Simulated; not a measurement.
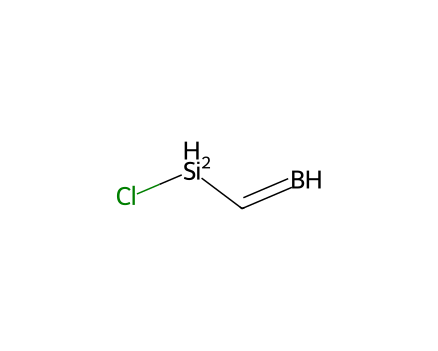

Simulated data, not a measurement (program: the program).

Skeletal drawing of a molecule.

> Give its SMILES.

B=C[SiH2]Cl

> What is the molecular formula?

CH4BClSi.

> An optimisation with PBE0-D4/def2-TZVP gave a structure of which point group?

Cs. Other conformers may differ.

The PBE0-D4/def2-TZVP relaxation behind this (8 atoms in its input) took 49 s of wall time on 2 threads of Arm Neoverse V1. The host was shared, and the program was a development build.
